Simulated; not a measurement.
**Run report: C3H9N, geometry relaxation**

The run: geometry relaxation of C3H9N. Method and program: HF/STO-3G, RHF.

The geometry comes from this level: PBE0-D4/def2-TZVP. Figures and captions count atoms from 1; the log counts them from 0 in places.

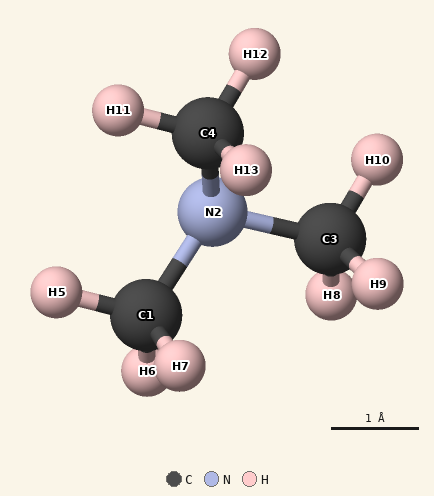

**Figure 1.** The input geometry (ball-and-stick view, seen at a tilt; atoms are numbered from 1 in the order of the input). Bond lengths as drawn: C–H 1.09 to 1.11 Å and C–N 1.44 Å.

Summary:

- outcome: converged
- total energy: −171.191913 hartree
- basis functions: 29
- largest force: 0.001 eV/Å
- SCF solution under orbital rotations: stable
- HOMO: −7.88 eV
- LUMO: 15.76 eV
- dipole moment: 1.13 D
- hardware: 1 thread of Arm Neoverse V1, 24 GiB of memory available, shared host
- wall time: 4.8 s
- peak memory: 0.089 GiB

Input:
```yaml
crystal:
  periodic: [false, false, false]
  atoms:
    - {symbol: C, position_ang: [-0.522820, 1.005090, -0.781840]}
    - {symbol: N, position_ang: [-0.423100, -0.035750, 0.211080]}
    - {symbol: C, position_ang: [0.540710, 0.298330, 1.230230]}
    - {symbol: C, position_ang: [-0.132100, -1.313070, -0.391410]}
    - {symbol: H, position_ang: [-1.297590, 0.752880, -1.509620]}
    - {symbol: H, position_ang: [-0.798390, 1.949050, -0.305860]}
    - {symbol: H, position_ang: [0.423440, 1.164740, -1.332900]}
    - {symbol: H, position_ang: [0.266300, 1.241860, 1.707720]}
    - {symbol: H, position_ang: [1.567650, 0.404010, 0.831750]}
    - {symbol: H, position_ang: [0.555960, -0.478890, 1.997860]}
    - {symbol: H, position_ang: [-0.906730, -1.567240, -1.118670]}
    - {symbol: H, position_ang: [-0.117020, -2.091720, 0.374760]}
    - {symbol: H, position_ang: [0.843690, -1.329290, -0.913080]}
basis:
  gaussian: {orbitals: STO-3G}
hamiltonian: {xc: hf}
relax: {f_tol: 0.002}
output: {orbitals: {seedname: orbitals}}
```

Launch command:
```bash
dft run in.yaml --threads 1 --pin off --max-ram 3480MiB --events-out events.jsonl --progress --plain --runs-dir runs
```

What the program printed:
```
The last accepted step is kept in runs//last_step.txt (removed where the run ends without a failure and the disk answers)
Functional definition: HF
  name "HF"
  exchange = exact_x
  correlation = 0
440 factors; integrals over basis functions are off by at most 1.3e-5 eV
mean field evaluation 1: about -4657.0910 eV, gradient 1.5e1 eV
mean field evaluation 2: about -4657.3324 eV, gradient 1.5e1 eV
mean field evaluation 4: about -4658.2403 eV, gradient 1.1e0 eV
mean field evaluation 8: about -4658.2453 eV, gradient 2.5e-5 eV
mean field -4658.24527922 eV, -171.1873565393 hartree, gradient 4.6e-5 eV, S^2 0.000000; 0 other end points of the search recorded, 0 dependent functions left out
the calculation of the forces begins
reference -4658.24527922 eV, -171.1873565393 hartree; 17, 17 occupied and 12, 12 virtual orbitals, 440 factors
relax step   1: F+E_penalty+E_count = -4658.24527922 eV  Δ(F+E_penalty+E_count) = +0.000e0 eV  max|allowed force component| = 1.770e0 eV/Å  Δτ_max = 0.0000 Å  (24 SCF iters, accepted)
these checks for a lower state are left out or cut short: starts, cluster_reference, orbital_swaps, neighbouring_geometries, increment
440 factors; integrals over basis functions are off by at most 1.1e-5 eV
mean field evaluation 16: about -4658.3545 eV, gradient 1.1e-5 eV
mean field -4658.35451448 eV, -171.1913708612 hartree, gradient 1.1e-5 eV, S^2 0.000000; 0 other end points of the search recorded, 0 dependent functions left out
the calculation of the forces begins
reference -4658.35451448 eV, -171.1913708612 hartree; 17, 17 occupied and 12, 12 virtual orbitals, 440 factors
relax step   2: F+E_penalty+E_count = -4658.35451448 eV  Δ(F+E_penalty+E_count) = -1.092e-1 eV  max|allowed force component| = 5.852e-1 eV/Å  Δτ_max = 0.0442 Å  (22 SCF iters, accepted)
these checks for a lower state are left out or cut short: starts, cluster_reference, orbital_swaps, neighbouring_geometries, increment
440 factors; integrals over basis functions are off by at most 1.2e-5 eV
mean field -4658.36831336 eV, -171.1918779606 hartree, gradient 1.1e-5 eV, S^2 0.000000; 0 other end points of the search recorded, 0 dependent functions left out
the calculation of the forces begins
reference -4658.36831336 eV, -171.1918779606 hartree; 17, 17 occupied and 12, 12 virtual orbitals, 440 factors
relax step   3: F+E_penalty+E_count = -4658.36831336 eV  Δ(F+E_penalty+E_count) = -1.380e-2 eV  max|allowed force component| = 5.096e-2 eV/Å  Δτ_max = 0.0290 Å  (22 SCF iters, accepted)
these checks for a lower state are left out or cut short: starts, cluster_reference, orbital_swaps, neighbouring_geometries, increment
440 factors; integrals over basis functions are off by at most 1.2e-5 eV
mean field -4658.36926535 eV, -171.1919129456 hartree, gradient 1.1e-5 eV, S^2 0.000000; 0 other end points of the search recorded, 0 dependent functions left out
the calculation of the forces begins
reference -4658.36926535 eV, -171.1919129456 hartree; 17, 17 occupied and 12, 12 virtual orbitals, 440 factors
relax step   4: F+E_penalty+E_count = -4658.36926535 eV  Δ(F+E_penalty+E_count) = -9.520e-4 eV  max|allowed force component| = 2.014e-2 eV/Å  Δτ_max = 0.0159 Å  (22 SCF iters, accepted)
these checks for a lower state are left out or cut short: starts, cluster_reference, orbital_swaps, neighbouring_geometries, increment
440 factors; integrals over basis functions are off by at most 1.2e-5 eV
mean field evaluation 32: about -4658.1495 eV, gradient 9.7e-5 eV
mean field -4658.36927806 eV, -171.1919134127 hartree, gradient 1.0e-5 eV, S^2 0.000000; 0 other end points of the search recorded, 0 dependent functions left out
the calculation of the forces begins
reference -4658.36927806 eV, -171.1919134127 hartree; 17, 17 occupied and 12, 12 virtual orbitals, 440 factors
relax step   5: F+E_penalty+E_count = -4658.36927806 eV  Δ(F+E_penalty+E_count) = -1.271e-5 eV  max|allowed force component| = 4.850e-3 eV/Å  Δτ_max = 0.0005 Å  (24 SCF iters, accepted)
these checks for a lower state are left out or cut short: starts, cluster_reference, orbital_swaps, neighbouring_geometries, increment
440 factors; integrals over basis functions are off by at most 1.2e-5 eV
mean field -4658.36927880 eV, -171.1919134397 hartree, gradient 1.1e-5 eV, S^2 0.000000; 0 other end points of the search recorded, 0 dependent functions left out
the calculation of the forces begins
reference -4658.36927880 eV, -171.1919134397 hartree; 17, 17 occupied and 12, 12 virtual orbitals, 440 factors
relax step   6: F+E_penalty+E_count = -4658.36927880 eV  Δ(F+E_penalty+E_count) = -7.342e-7 eV  max|allowed force component| = 4.869e-4 eV/Å  Δτ_max = 0.0002 Å  (25 SCF iters, accepted)
```

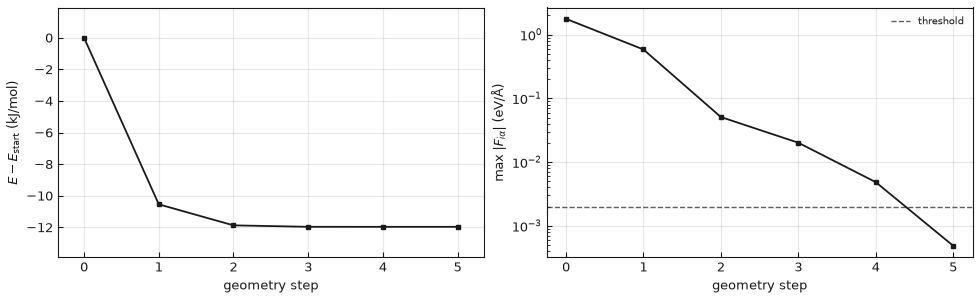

**Figure 2.** Progress of the relaxation, step by step (the first geometry is step 0 here and step 1 in the log).

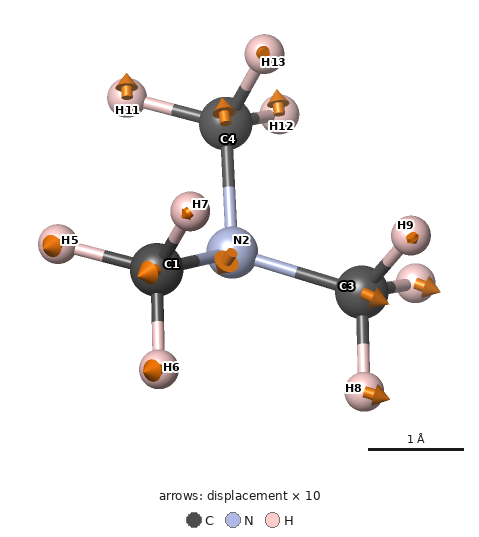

**Figure 3.** The starting structure with the displacements as orange arrows, magnified 10 times (ball-and-stick view, seen at a tilt). The two geometries are laid on each other by the best rigid fit. The energy falls by 12.0 kJ/mol in 5 geometry steps. Largest force component: 1.8 eV/Å at the start, 0.00049 eV/Å at the end. N2 moves most after the best rigid fit: 0.039 Å. By element the largest moves are N 0.039 Å, C 0.032 Å, H 0.029 Å. Distances before and after: C1–N2 1.442 → 1.485 Å, C1–H7 1.107 → 1.094 Å. (Atoms are counted from 1 in the order of the input.)

```
440 factors; integrals over basis functions are off by at most 1.2e-5 eV
mean field -4658.36927880 eV, -171.1919134397 hartree, gradient 1.0e-5 eV, S^2 0.000000; 1 other end points of the search recorded, 0 dependent functions left out
the calculation of the forces begins
reference -4658.36927880 eV, -171.1919134397 hartree; 17, 17 occupied and 12, 12 virtual orbitals, 440 factors
Total energy: -4658.36927880 eV, -171.1919134397 hartree
Atom 0 at    -0.530050     1.028488    -0.802098 Å, force    -0.000007     0.000079    -0.000083 eV/Å
Atom 1 at    -0.457871    -0.038695     0.228426 Å, force    -0.000487    -0.000041     0.000246 eV/Å
Atom 2 at     0.557807     0.305574     1.256019 Å, force     0.000078     0.000028     0.000082 eV/Å
Atom 3 at    -0.130422    -1.342739    -0.402698 Å, force     0.000024    -0.000101    -0.000050 eV/Å
Atom 4 at    -1.300121     0.774510    -1.528278 Å, force     0.000017    -0.000002     0.000002 eV/Å
Atom 5 at    -0.801525     1.969042    -0.326165 Å, force     0.000017    -0.000010    -0.000003 eV/Å
Atom 6 at     0.414161     1.171066    -1.335405 Å, force     0.000079     0.000059    -0.000091 eV/Å
Atom 7 at     0.284860     1.247244     1.728890 Å, force     0.000009    -0.000007    -0.000012 eV/Å
Atom 8 at     1.565578     0.405776     0.842938 Å, force     0.000131     0.000026     0.000008 eV/Å
Atom 9 at     0.574394    -0.471162     2.018422 Å, force     0.000011     0.000002    -0.000018 eV/Å
Atom 10 at    -0.901184    -1.593229    -1.129357 Å, force     0.000018     0.000010    -0.000002 eV/Å
Atom 11 at    -0.112715    -2.117081     0.362111 Å, force     0.000011     0.000012    -0.000008 eV/Å
Atom 12 at     0.837087    -1.338793    -0.912785 Å, force     0.000100    -0.000057    -0.000071 eV/Å
Dipole moment:     0.209815     0.017729    -0.104674 e Å
```

Trajectory as extended XYZ (Å, eV, eV/Å), 6 frames, from step=1 to step=6:
```
13
Properties=species:S:1:pos:R:3:forces:R:3 step=1 energy=-4658.24528
C    -0.5228    1.0051   -0.7818    0.1125   1.4818  -1.5186
N    -0.4231   -0.0357    0.2111   -1.3768  -0.1170   0.6869
C     0.5407    0.2983    1.2302    1.6040   0.4897   1.3038
C    -0.1321   -1.3131   -0.3914    0.6603  -1.7702  -0.9710
H    -1.2976    0.7529   -1.5096    0.1145   0.0325   0.1099
H    -0.7984    1.9490   -0.3059    0.0418  -0.1423  -0.0659
H     0.4234    1.1647   -1.3329   -0.4347  -0.0329   0.2130
H     0.2663    1.2419    1.7077    0.0371  -0.1391  -0.0746
H     1.5676    0.4040    0.8317   -0.4308  -0.0353   0.2204
H     0.5560   -0.4789    1.9979   -0.0052   0.1122  -0.1171
H    -0.9067   -1.5672   -1.1187    0.1131   0.0428   0.1083
H    -0.1170   -2.0917    0.3748   -0.0024   0.1191  -0.1098
H     0.8437   -1.3293   -0.9131   -0.4334  -0.0414   0.2146
13
Properties=species:S:1:pos:R:3:forces:R:3 step=2 energy=-4658.35451
C    -0.5294    1.0283   -0.8022    0.1404   0.3446  -0.4007
N    -0.4206   -0.0355    0.2098   -0.5852  -0.0495   0.2921
C     0.5582    0.3055    1.2555    0.4776   0.1205   0.2373
C    -0.1298   -1.3424   -0.4029    0.2642  -0.3904  -0.2768
H    -1.3050    0.7733   -1.5226   -0.0148  -0.0550   0.0399
H    -0.8074    1.9656   -0.3228   -0.0067  -0.0358   0.0592
H     0.4016    1.1961   -1.3550   -0.0227  -0.0315   0.0407
H     0.2779    1.2446    1.7300   -0.0582  -0.0016  -0.0380
H     1.5795    0.4131    0.8734   -0.0526  -0.0115  -0.0159
H     0.5668   -0.4705    2.0192   -0.0535  -0.0293  -0.0334
H    -0.9065   -1.5919   -1.1241   -0.0337   0.0571   0.0210
H    -0.1194   -2.1148    0.3645   -0.0210   0.0486   0.0450
H     0.8342   -1.3714   -0.9228   -0.0337   0.0337   0.0297
13
Properties=species:S:1:pos:R:3:forces:R:3 step=3 energy=-4658.36831
C    -0.5288    1.0297   -0.8038   -0.0165   0.0396  -0.0325
N    -0.4465   -0.0377    0.2227   -0.0417  -0.0035   0.0208
C     0.5602    0.3060    1.2564    0.0251   0.0120   0.0460
C    -0.1287   -1.3440   -0.4040   -0.0012  -0.0510  -0.0172
H    -1.3024    0.7729   -1.5252   -0.0022   0.0008  -0.0060
H    -0.8040    1.9669   -0.3236    0.0002   0.0064  -0.0003
H     0.4092    1.1828   -1.3450    0.0211  -0.0223   0.0133
H     0.2809    1.2462    1.7286    0.0020   0.0052   0.0032
H     1.5729    0.4093    0.8566   -0.0032  -0.0060  -0.0328
H     0.5703   -0.4715    2.0180    0.0034  -0.0030   0.0045
H    -0.9040   -1.5915   -1.1268   -0.0015  -0.0033  -0.0053
H    -0.1158   -2.1152    0.3640    0.0022  -0.0057   0.0017
H     0.8366   -1.3538   -0.9179    0.0122   0.0308   0.0044
13
Properties=species:S:1:pos:R:3:forces:R:3 step=4 energy=-4658.36927
C    -0.5302    1.0288   -0.8023    0.0076  -0.0155   0.0122
N    -0.4578   -0.0387    0.2284    0.0011   0.0001  -0.0006
C     0.5580    0.3057    1.2564   -0.0087  -0.0046  -0.0187
C    -0.1304   -1.3431   -0.4028    0.0016   0.0201   0.0062
H    -1.3003    0.7746   -1.5285    0.0008   0.0015   0.0004
H    -0.8016    1.9693   -0.3262    0.0000  -0.0005  -0.0017
H     0.4142    1.1711   -1.3354   -0.0030   0.0025  -0.0012
H     0.2849    1.2474    1.7291    0.0011  -0.0013   0.0005
H     1.5656    0.4058    0.8429   -0.0003   0.0006   0.0040
H     0.5745   -0.4712    2.0187    0.0006   0.0016  -0.0001
H    -0.9013   -1.5934   -1.1295    0.0012  -0.0009   0.0008
H    -0.1127   -2.1173    0.3622   -0.0001  -0.0001  -0.0017
H     0.8371   -1.3388   -0.9128   -0.0020  -0.0036  -0.0002
13
Properties=species:S:1:pos:R:3:forces:R:3 step=5 energy=-4658.36928
C    -0.5300    1.0284   -0.8021   -0.0022   0.0011  -0.0002
N    -0.4581   -0.0387    0.2285    0.0049   0.0004  -0.0024
C     0.5578    0.3056    1.2560   -0.0009   0.0002   0.0023
C    -0.1304   -1.3427   -0.4027   -0.0017  -0.0018   0.0003
H    -1.3001    0.7745   -1.5283   -0.0004  -0.0002  -0.0003
H    -0.8015    1.9690   -0.3262   -0.0001   0.0004   0.0003
H     0.4142    1.1710   -1.3354    0.0009  -0.0010   0.0006
H     0.2849    1.2472    1.7289   -0.0002   0.0004   0.0002
H     1.5656    0.4058    0.8429   -0.0002  -0.0003  -0.0014
H     0.5744   -0.4711    2.0184   -0.0001  -0.0004   0.0003
H    -0.9011   -1.5932   -1.1294   -0.0004   0.0000  -0.0003
H    -0.1127   -2.1171    0.3621    0.0000  -0.0003   0.0004
H     0.8371   -1.3388   -0.9128    0.0005   0.0013   0.0002
13
Properties=species:S:1:pos:R:3:forces:R:3 step=6 energy=-4658.36928
C    -0.5301    1.0285   -0.8021    0.0000   0.0001  -0.0001
N    -0.4579   -0.0387    0.2284   -0.0005   0.0000   0.0002
C     0.5578    0.3056    1.2560    0.0001   0.0000   0.0001
C    -0.1304   -1.3427   -0.4027    0.0000  -0.0001  -0.0001
H    -1.3001    0.7745   -1.5283    0.0000   0.0000   0.0000
H    -0.8015    1.9690   -0.3262    0.0000   0.0000   0.0000
H     0.4142    1.1711   -1.3354    0.0001   0.0001  -0.0001
H     0.2849    1.2472    1.7289    0.0000   0.0000   0.0000
H     1.5656    0.4058    0.8429    0.0001   0.0000   0.0000
H     0.5744   -0.4712    2.0184    0.0000   0.0000   0.0000
H    -0.9012   -1.5932   -1.1294    0.0000   0.0000   0.0000
H    -0.1127   -2.1171    0.3621    0.0000   0.0000   0.0000
H     0.8371   -1.3388   -0.9128    0.0001  -0.0001  -0.0001
```

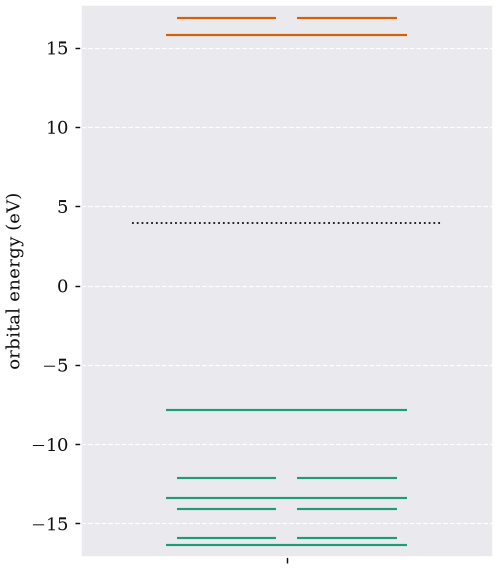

**Figure 4.** Orbital energies near the frontier; the dotted line parts filled from empty levels, and levels within 0.02 eV of each other stand side by side. Highest filled −7.88 eV, lowest empty 15.76 eV, 23.64 eV apart.
